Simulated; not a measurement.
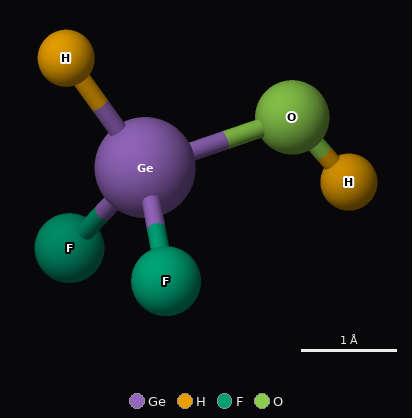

**Figure 1.** The structure as given in the input (ball-and-stick view, seen at a tilt). Sticks mark near contacts.

## Molecular dynamics, with input and output: GeH2OF2 (part 1 of 2)

GeH2OF2, computed with RKS BHLYP-D4/def2-SVP.

It belongs to a series of runs on one base structure; here: dynamics from the start.

The input
```yaml
crystal:
  periodic: [false, false, false]
  atoms:
    - { symbol: Ge, position_ang: [-0.017286, -0.043902, 0.23965] }
    - { symbol: H, position_ang: [0.363145, 0.248565, 1.667062] }
    - { symbol: F, position_ang: [1.358273, -0.094946, -0.779713] }
    - { symbol: F, position_ang: [-0.963631, 1.214369, -0.43513] }
    - { symbol: O, position_ang: [-0.883587, -1.535029, 0.104136] }
    - { symbol: H, position_ang: [-1.186013, -1.772457, -0.771205] }
basis:
  gaussian: { orbitals: def2-SVP }
hamiltonian:
  xc: { name: BHLYP }
  dispersion: d4
md:
  timestep: 0.5
  n_steps: 100
  ensemble: nvt_nose_hoover
  temperature: 400.0
  initial_velocities: maxwell_boltzmann
  seed: 226600
  nose_hoover: { tau: 20.0, chain_length: 1 }
```

Run as:
```bash
dft run input.yaml --threads 2 --pin off --max-ram 3072MiB --backend cpu --events-out ev --progress --plain --runs-dir out
```

The program's output
```
Engine: dft, aarch64-unknown-linux-gnu
Functional definition: BHLYP
  parameter a = 0.5
  exchange = (1 - a)*b88_x + a*exact_x
  correlation = lyp_c
863 factors; integrals over basis functions are off by at most 2.7e-4 eV
mean field evaluation 1: about -64012.2796 eV, gradient 5.7e1 eV
mean field evaluation 2: about -64010.3944 eV, gradient 6.8e1 eV
mean field evaluation 4: about -64017.4961 eV, gradient 1.6e0 eV
mean field evaluation 8: about -64017.5321 eV, gradient 1.1e-1 eV
mean field evaluation 16: about -64017.5321 eV, gradient 7.0e-5 eV
mean field -64017.53214883 eV, -2352.6009138276 hartree, gradient 7.0e-5 eV, S^2 0.000000; 0 other end points of the search recorded, 0 dependent functions left out
the calculation of the forces begins
reference -64017.53227746 eV, -2352.6009185549 hartree; 30, 30 occupied and 54, 54 virtual orbitals, 863 factors
md step     0: t =     0.00 fs  T =   400.0 K  F+E_penalty+E_count = -64017.64415519 eV  E_kin = 0.206816 eV  conserved = -64017.43733919 eV  (26 SCF iters)
these checks for a lower state are left out or cut short: starts, cluster_reference, orbital_swaps, neighbouring_geometries, increment
863 factors; integrals over basis functions are off by at most 2.7e-4 eV
mean field -64017.52997131 eV, -2352.6008338052 hartree, gradient 1.6e-5 eV, S^2 0.000000; 0 other end points of the search recorded, 0 dependent functions left out
the calculation of the forces begins
reference -64017.53010015 eV, -2352.6008385400 hartree; 30, 30 occupied and 54, 54 virtual orbitals, 863 factors
md step     1: t =     0.50 fs  T =   396.0 K  F+E_penalty+E_count = -64017.64202136 eV  E_kin = 0.204728 eV  conserved = -64017.43729394 eV  (32 SCF iters, 3 dispersion substeps)
[... from here on the SCF iterations and repeated set-up lines of each step are left out, up to the last step ...]
md step     2: t =     1.00 fs  T =   385.1 K  F+E_penalty+E_count = -64017.63627488 eV  E_kin = 0.199109 eV  conserved = -64017.43716994 eV  (32 SCF iters, 3 dispersion substeps)
md step     3: t =     1.50 fs  T =   371.0 K  F+E_penalty+E_count = -64017.62882608 eV  E_kin = 0.191804 eV  conserved = -64017.43703833 eV  (32 SCF iters, 3 dispersion substeps)
md step     4: t =     2.00 fs  T =   357.3 K  F+E_penalty+E_count = -64017.62168800 eV  E_kin = 0.184751 eV  conserved = -64017.43698220 eV  (32 SCF iters, 3 dispersion substeps)
md step     5: t =     2.50 fs  T =   345.8 K  F+E_penalty+E_count = -64017.61572234 eV  E_kin = 0.178784 eV  conserved = -64017.43703624 eV  (33 SCF iters, 3 dispersion substeps)
md step     6: t =     3.00 fs  T =   334.9 K  F+E_penalty+E_count = -64017.61012917 eV  E_kin = 0.173150 eV  conserved = -64017.43715688 eV  (33 SCF iters, 3 dispersion substeps)
md step     7: t =     3.50 fs  T =   321.3 K  F+E_penalty+E_count = -64017.60309207 eV  E_kin = 0.166124 eV  conserved = -64017.43725809 eV  (32 SCF iters, 3 dispersion substeps)
md step     8: t =     4.00 fs  T =   302.2 K  F+E_penalty+E_count = -64017.59306997 eV  E_kin = 0.156232 eV  conserved = -64017.43727424 eV  (32 SCF iters, 3 dispersion substeps)
md step     9: t =     4.50 fs  T =   277.0 K  F+E_penalty+E_count = -64017.57980580 eV  E_kin = 0.143227 eV  conserved = -64017.43719686 eV  (33 SCF iters, 3 dispersion substeps)
md step    10: t =     5.00 fs  T =   248.0 K  F+E_penalty+E_count = -64017.56448227 eV  E_kin = 0.128250 eV  conserved = -64017.43706720 eV  (32 SCF iters, 3 dispersion substeps)
md step    11: t =     5.50 fs  T =   219.0 K  F+E_penalty+E_count = -64017.54910577 eV  E_kin = 0.113245 eV  conserved = -64017.43694535 eV  (33 SCF iters, 3 dispersion substeps)
md step    12: t =     6.00 fs  T =   193.5 K  F+E_penalty+E_count = -64017.53557621 eV  E_kin = 0.100061 eV  conserved = -64017.43688094 eV  (24 SCF iters, 3 dispersion substeps)
md step    13: t =     6.50 fs  T =   173.5 K  F+E_penalty+E_count = -64017.52490199 eV  E_kin = 0.089682 eV  conserved = -64017.43689627 eV  (24 SCF iters, 3 dispersion substeps)
md step    14: t =     7.00 fs  T =   158.4 K  F+E_penalty+E_count = -64017.51684318 eV  E_kin = 0.081881 eV  conserved = -64017.43698017 eV  (23 SCF iters, 3 dispersion substeps)
md step    15: t =     7.50 fs  T =   145.8 K  F+E_penalty+E_count = -64017.51009085 eV  E_kin = 0.075391 eV  conserved = -64017.43709015 eV  (33 SCF iters, 3 dispersion substeps)
md step    16: t =     8.00 fs  T =   132.6 K  F+E_penalty+E_count = -64017.50294288 eV  E_kin = 0.068567 eV  conserved = -64017.43716488 eV  (33 SCF iters, 3 dispersion substeps)
md step    17: t =     8.50 fs  T =   116.6 K  F+E_penalty+E_count = -64017.49426177 eV  E_kin = 0.060309 eV  conserved = -64017.43715123 eV  (27 SCF iters, 3 dispersion substeps)
md step    18: t =     9.00 fs  T =    98.3 K  F+E_penalty+E_count = -64017.48428494 eV  E_kin = 0.050847 eV  conserved = -64017.43703896 eV  (24 SCF iters, 3 dispersion substeps)
md step    19: t =     9.50 fs  T =    80.9 K  F+E_penalty+E_count = -64017.47475346 eV  E_kin = 0.041852 eV  conserved = -64017.43688237 eV  (23 SCF iters, 3 dispersion substeps)
md step    20: t =    10.00 fs  T =    68.9 K  F+E_penalty+E_count = -64017.46806976 eV  E_kin = 0.035630 eV  conserved = -64017.43677624 eV  (24 SCF iters, 3 dispersion substeps)
md step    21: t =    10.50 fs  T =    65.3 K  F+E_penalty+E_count = -64017.46586500 eV  E_kin = 0.033767 eV  conserved = -64017.43678966 eV  (23 SCF iters, 3 dispersion substeps)
md step    22: t =    11.00 fs  T =    69.9 K  F+E_penalty+E_count = -64017.46795829 eV  E_kin = 0.036134 eV  conserved = -64017.43691000 eV  (23 SCF iters, 3 dispersion substeps)
md step    23: t =    11.50 fs  T =    79.4 K  F+E_penalty+E_count = -64017.47252429 eV  E_kin = 0.041032 eV  conserved = -64017.43705320 eV  (24 SCF iters, 3 dispersion substeps)
md step    24: t =    12.00 fs  T =    89.6 K  F+E_penalty+E_count = -64017.47733562 eV  E_kin = 0.046348 eV  conserved = -64017.43712976 eV  (24 SCF iters, 3 dispersion substeps)
md step    25: t =    12.50 fs  T =    98.4 K  F+E_penalty+E_count = -64017.48112763 eV  E_kin = 0.050861 eV  conserved = -64017.43710374 eV  (33 SCF iters, 3 dispersion substeps)
md step    26: t =    13.00 fs  T =   106.1 K  F+E_penalty+E_count = -64017.48419545 eV  E_kin = 0.054834 eV  conserved = -64017.43700254 eV  (24 SCF iters, 3 dispersion substeps)
md step    27: t =    13.50 fs  T =   115.5 K  F+E_penalty+E_count = -64017.48802771 eV  E_kin = 0.059706 eV  conserved = -64017.43688803 eV  (25 SCF iters, 3 dispersion substeps)
md step    28: t =    14.00 fs  T =   130.0 K  F+E_penalty+E_count = -64017.49437428 eV  E_kin = 0.067200 eV  conserved = -64017.43682073 eV  (24 SCF iters, 3 dispersion substeps)
md step    29: t =    14.50 fs  T =   151.6 K  F+E_penalty+E_count = -64017.50429224 eV  E_kin = 0.078404 eV  conserved = -64017.43683615 eV  (25 SCF iters, 3 dispersion substeps)
md step    30: t =    15.00 fs  T =   180.2 K  F+E_penalty+E_count = -64017.51756009 eV  E_kin = 0.093173 eV  conserved = -64017.43693483 eV  (25 SCF iters, 3 dispersion substeps)
md step    31: t =    15.50 fs  T =   212.9 K  F+E_penalty+E_count = -64017.53264329 eV  E_kin = 0.110073 eV  conserved = -64017.43708181 eV  (33 SCF iters, 3 dispersion substeps)
md step    32: t =    16.00 fs  T =   245.4 K  F+E_penalty+E_count = -64017.54723103 eV  E_kin = 0.126887 eV  conserved = -64017.43721532 eV  (31 SCF iters, 3 dispersion substeps)
md step    33: t =    16.50 fs  T =   273.8 K  F+E_penalty+E_count = -64017.55920262 eV  E_kin = 0.141542 eV  conserved = -64017.43726893 eV  (33 SCF iters, 3 dispersion substeps)
md step    34: t =    17.00 fs  T =   296.2 K  F+E_penalty+E_count = -64017.56766123 eV  E_kin = 0.153125 eV  conserved = -64017.43720796 eV  (32 SCF iters, 3 dispersion substeps)
md step    35: t =    17.50 fs  T =   314.1 K  F+E_penalty+E_count = -64017.57346646 eV  E_kin = 0.162406 eV  conserved = -64017.43706293 eV  (33 SCF iters, 3 dispersion substeps)
md step    36: t =    18.00 fs  T =   331.5 K  F+E_penalty+E_count = -64017.57876328 eV  E_kin = 0.171408 eV  conserved = -64017.43692759 eV  (33 SCF iters, 3 dispersion substeps)
md step    37: t =    18.50 fs  T =   352.1 K  F+E_penalty+E_count = -64017.58556699 eV  E_kin = 0.182056 eV  conserved = -64017.43689963 eV  (25 SCF iters, 3 dispersion substeps)
md step    38: t =    19.00 fs  T =   376.7 K  F+E_penalty+E_count = -64017.59428301 eV  E_kin = 0.194765 eV  conserved = -64017.43700442 eV  (33 SCF iters, 3 dispersion substeps)
md step    39: t =    19.50 fs  T =   402.3 K  F+E_penalty+E_count = -64017.60329017 eV  E_kin = 0.207997 eV  conserved = -64017.43717245 eV  (31 SCF iters, 3 dispersion substeps)
md step    40: t =    20.00 fs  T =   423.9 K  F+E_penalty+E_count = -64017.60993662 eV  E_kin = 0.219179 eV  conserved = -64017.43729586 eV  (32 SCF iters, 3 dispersion substeps)
md step    41: t =    20.50 fs  T =   437.6 K  F+E_penalty+E_count = -64017.61215876 eV  E_kin = 0.226232 eV  conserved = -64017.43730710 eV  (32 SCF iters, 3 dispersion substeps)
md step    42: t =    21.00 fs  T =   442.2 K  F+E_penalty+E_count = -64017.60956871 eV  E_kin = 0.228658 eV  conserved = -64017.43721066 eV  (32 SCF iters, 3 dispersion substeps)
md step    43: t =    21.50 fs  T =   440.2 K  F+E_penalty+E_count = -64017.60346201 eV  E_kin = 0.227603 eV  conserved = -64017.43706419 eV  (32 SCF iters, 3 dispersion substeps)
md step    44: t =    22.00 fs  T =   435.3 K  F+E_penalty+E_count = -64017.59597893 eV  E_kin = 0.225085 eV  conserved = -64017.43693829 eV  (32 SCF iters, 3 dispersion substeps)
md step    45: t =    22.50 fs  T =   431.2 K  F+E_penalty+E_count = -64017.58900795 eV  E_kin = 0.222931 eV  conserved = -64017.43688483 eV  (33 SCF iters, 3 dispersion substeps)
md step    46: t =    23.00 fs  T =   429.2 K  F+E_penalty+E_count = -64017.58333314 eV  E_kin = 0.221926 eV  conserved = -64017.43692351 eV  (33 SCF iters, 3 dispersion substeps)
md step    47: t =    23.50 fs  T =   428.3 K  F+E_penalty+E_count = -64017.57828908 eV  E_kin = 0.221440 eV  conserved = -64017.43703693 eV  (32 SCF iters, 3 dispersion substeps)
md step    48: t =    24.00 fs  T =   424.8 K  F+E_penalty+E_count = -64017.57201564 eV  E_kin = 0.219659 eV  conserved = -64017.43717356 eV  (32 SCF iters, 3 dispersion substeps)
md step    49: t =    24.50 fs  T =   414.6 K  F+E_penalty+E_count = -64017.56226893 eV  E_kin = 0.214364 eV  conserved = -64017.43726084 eV  (32 SCF iters, 3 dispersion substeps)
md step    50: t =    25.00 fs  T =   394.7 K  F+E_penalty+E_count = -64017.54756797 eV  E_kin = 0.204057 eV  conserved = -64017.43723419 eV  (33 SCF iters, 3 dispersion substeps)
md step    51: t =    25.50 fs  T =   365.4 K  F+E_penalty+E_count = -64017.52820049 eV  E_kin = 0.188949 eV  conserved = -64017.43707983 eV  (33 SCF iters, 3 dispersion substeps)
md step    52: t =    26.00 fs  T =   331.1 K  F+E_penalty+E_count = -64017.50642978 eV  E_kin = 0.171177 eV  conserved = -64017.43686335 eV  (32 SCF iters, 3 dispersion substeps)
md step    53: t =    26.50 fs  T =   297.5 K  F+E_penalty+E_count = -64017.48548980 eV  E_kin = 0.153843 eV  conserved = -64017.43670505 eV  (27 SCF iters, 3 dispersion substeps)
md step    54: t =    27.00 fs  T =   269.4 K  F+E_penalty+E_count = -64017.46776691 eV  E_kin = 0.139285 eV  conserved = -64017.43669653 eV  (33 SCF iters, 3 dispersion substeps)
md step    55: t =    27.50 fs  T =   247.0 K  F+E_penalty+E_count = -64017.45340044 eV  E_kin = 0.127718 eV  conserved = -64017.43682603 eV  (33 SCF iters, 3 dispersion substeps)
md step    56: t =    28.00 fs  T =   226.9 K  F+E_penalty+E_count = -64017.44040528 eV  E_kin = 0.117307 eV  conserved = -64017.43698782 eV  (33 SCF iters, 3 dispersion substeps)
md step    57: t =    28.50 fs  T =   204.2 K  F+E_penalty+E_count = -64017.42621485 eV  E_kin = 0.105597 eV  conserved = -64017.43706658 eV  (32 SCF iters, 3 dispersion substeps)
md step    58: t =    29.00 fs  T =   176.4 K  F+E_penalty+E_count = -64017.40943921 eV  E_kin = 0.091192 eV  conserved = -64017.43701410 eV  (32 SCF iters, 3 dispersion substeps)
md step    59: t =    29.50 fs  T =   144.3 K  F+E_penalty+E_count = -64017.39068342 eV  E_kin = 0.074601 eV  conserved = -64017.43686126 eV  (33 SCF iters, 3 dispersion substeps)
md step    60: t =    30.00 fs  T =   112.0 K  F+E_penalty+E_count = -64017.37216491 eV  E_kin = 0.057922 eV  conserved = -64017.43668210 eV  (25 SCF iters, 3 dispersion substeps)
md step    61: t =    30.50 fs  T =    84.8 K  F+E_penalty+E_count = -64017.35661373 eV  E_kin = 0.043823 eV  conserved = -64017.43655068 eV  (25 SCF iters, 3 dispersion substeps)
md step    62: t =    31.00 fs  T =    66.5 K  F+E_penalty+E_count = -64017.34610423 eV  E_kin = 0.034403 eV  conserved = -64017.43651481 eV  (25 SCF iters, 3 dispersion substeps)
md step    63: t =    31.50 fs  T =    58.8 K  F+E_penalty+E_count = -64017.34125896 eV  E_kin = 0.030394 eV  conserved = -64017.43658536 eV  (25 SCF iters, 3 dispersion substeps)
md step    64: t =    32.00 fs  T =    59.8 K  F+E_penalty+E_count = -64017.34102952 eV  E_kin = 0.030906 eV  conserved = -64017.43673383 eV  (25 SCF iters, 3 dispersion substeps)
md step    65: t =    32.50 fs  T =    65.4 K  F+E_penalty+E_count = -64017.34311744 eV  E_kin = 0.033807 eV  conserved = -64017.43689530 eV  (26 SCF iters, 3 dispersion substeps)
md step    66: t =    33.00 fs  T =    71.0 K  F+E_penalty+E_count = -64017.34498619 eV  E_kin = 0.036685 eV  conserved = -64017.43698445 eV  (33 SCF iters, 3 dispersion substeps)
md step    67: t =    33.50 fs  T =    73.8 K  F+E_penalty+E_count = -64017.34519864 eV  E_kin = 0.038153 eV  conserved = -64017.43693293 eV  (33 SCF iters, 3 dispersion substeps)
md step    68: t =    34.00 fs  T =    75.2 K  F+E_penalty+E_count = -64017.34447724 eV  E_kin = 0.038900 eV  conserved = -64017.43674337 eV  (33 SCF iters, 3 dispersion substeps)
md step    69: t =    34.50 fs  T =    80.6 K  F+E_penalty+E_count = -64017.34566800 eV  E_kin = 0.041695 eV  conserved = -64017.43651844 eV  (26 SCF iters, 3 dispersion substeps)
md step    70: t =    35.00 fs  T =    96.6 K  F+E_penalty+E_count = -64017.35219484 eV  E_kin = 0.049941 eV  conserved = -64017.43641231 eV  (25 SCF iters, 3 dispersion substeps)
md step    71: t =    35.50 fs  T =   126.6 K  F+E_penalty+E_count = -64017.36573766 eV  E_kin = 0.065468 eV  conserved = -64017.43651370 eV  (24 SCF iters, 3 dispersion substeps)
md step    72: t =    36.00 fs  T =   168.5 K  F+E_penalty+E_count = -64017.38484366 eV  E_kin = 0.087145 eV  conserved = -64017.43676503 eV  (27 SCF iters, 3 dispersion substeps)
md step    73: t =    36.50 fs  T =   215.6 K  F+E_penalty+E_count = -64017.40567868 eV  E_kin = 0.111482 eV  conserved = -64017.43700745 eV  (33 SCF iters, 3 dispersion substeps)
md step    74: t =    37.00 fs  T =   260.6 K  F+E_penalty+E_count = -64017.42434571 eV  E_kin = 0.134765 eV  conserved = -64017.43710522 eV  (32 SCF iters, 3 dispersion substeps)
md step    75: t =    37.50 fs  T =   300.0 K  F+E_penalty+E_count = -64017.43899890 eV  E_kin = 0.155108 eV  conserved = -64017.43702793 eV  (32 SCF iters, 3 dispersion substeps)
md step    76: t =    38.00 fs  T =   334.9 K  F+E_penalty+E_count = -64017.45046672 eV  E_kin = 0.173172 eV  conserved = -64017.43684064 eV  (32 SCF iters, 3 dispersion substeps)
md step    77: t =    38.50 fs  T =   370.3 K  F+E_penalty+E_count = -64017.46139203 eV  E_kin = 0.191447 eV  conserved = -64017.43664618 eV  (32 SCF iters, 3 dispersion substeps)
md step    78: t =    39.00 fs  T =   411.6 K  F+E_penalty+E_count = -64017.47468222 eV  E_kin = 0.212800 eV  conserved = -64017.43653366 eV  (33 SCF iters, 3 dispersion substeps)
md step    79: t =    39.50 fs  T =   462.3 K  F+E_penalty+E_count = -64017.49206198 eV  E_kin = 0.239037 eV  conserved = -64017.43655378 eV  (32 SCF iters, 3 dispersion substeps)
md step    80: t =    40.00 fs  T =   522.1 K  F+E_penalty+E_count = -64017.51318175 eV  E_kin = 0.269949 eV  conserved = -64017.43670988 eV  (32 SCF iters, 3 dispersion substeps)
md step    81: t =    40.50 fs  T =   586.2 K  F+E_penalty+E_count = -64017.53548375 eV  E_kin = 0.303098 eV  conserved = -64017.43695418 eV  (32 SCF iters, 3 dispersion substeps)
md step    82: t =    41.00 fs  T =   646.9 K  F+E_penalty+E_count = -64017.55492177 eV  E_kin = 0.334457 eV  conserved = -64017.43718902 eV  (32 SCF iters, 3 dispersion substeps)
md step    83: t =    41.50 fs  T =   696.1 K  F+E_penalty+E_count = -64017.56750894 eV  E_kin = 0.359919 eV  conserved = -64017.43728938 eV  (32 SCF iters, 3 dispersion substeps)
md step    84: t =    42.00 fs  T =   729.7 K  F+E_penalty+E_count = -64017.57130173 eV  E_kin = 0.377275 eV  conserved = -64017.43716580 eV  (32 SCF iters, 3 dispersion substeps)
md step    85: t =    42.50 fs  T =   749.7 K  F+E_penalty+E_count = -64017.56780773 eV  E_kin = 0.387649 eV  conserved = -64017.43685244 eV  (32 SCF iters, 3 dispersion substeps)
```

Time and hardware: the BHLYP-D4/def2-SVP dynamics run behind this (6 atoms in its input) took 3 min (wall time) on 2 threads of Arm Neoverse V2, with a peak memory of 0.17 GiB. The host was shared with other jobs. The program was a development build.
